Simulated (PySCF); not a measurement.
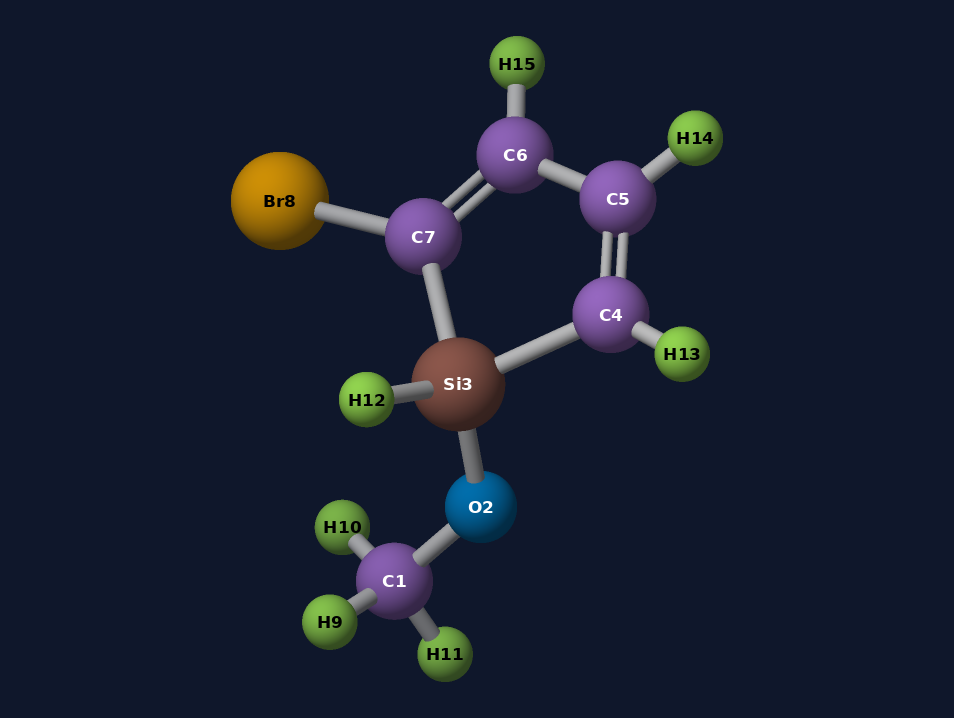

The geometry was computed by an optimisation with GFN2-xTB. No frequency run is at hand to confirm it as a minimum. Electric field gradients from the ground-state density, B3LYP/pcJ-1 (pcSseg-1 on Br) (PySCF 2.14.0), non-relativistic apart from any core potentials.

Give the largest field-gradient component, the quadrupole coupling constant and the asymmetry for 17O at O2 (Q = −25.6 mb), 79Br at Br8 (Q = 313 mb).

| atom | V_zz (a.u.) | e²qQ/h (MHz) | η |
| --- | --- | --- | --- |
| O2 | 1.697 | −10.21 | 0.35 |
| Br8 | 7.573 | 557.0 | 0.10 |

The geometry is semi-empirical. Around Br, Si such bond lengths and angles can be off by a tenth of an ångström or more and by several degrees, and values that hang on the shape move with them.

Cost: the PySCF run behind this (15 atoms in its input) took 3.5 min of wall time on one thread of Arm Neoverse N1, with a peak memory of 1.4 GiB. The host was shared with other jobs.
